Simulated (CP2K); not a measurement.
# S-triazine: bond lengths and angles

S-triazine (C₃H₃N₃), its geometry optimised with PBE in CP2K. Hydrogen atoms carry no label.

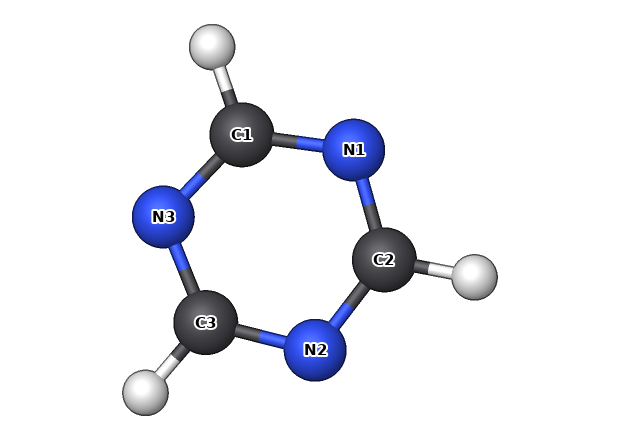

All atoms other than hydrogen lie in one plane, to within 0.01 Å. All six bonds without hydrogen measure 1.344 Å.

| bond | length (Å) |
| --- | --- |
| C1–N1 | 1.345 |
| C1–N3 | 1.344 |
| N1–C2 | 1.343 |
| C2–N2 | 1.344 |
| N2–C3 | 1.343 |
| C3–N3 | 1.344 |

| angle | degrees |
| --- | --- |
| N1–C1–N3 | 126.3 |
| C1–N1–C2 | 113.7 |
| N1–C2–N2 | 126.3 |
| C2–N2–C3 | 113.7 |
| N2–C3–N3 | 126.3 |
| C1–N3–C3 | 113.7 |

Measured cost: 2.2 min on 2 threads of Arm Neoverse V2, shared host (CP2K, relaxation, PBE, C3H3N3, 9 atoms, basis TZV2P-MOLOPT).
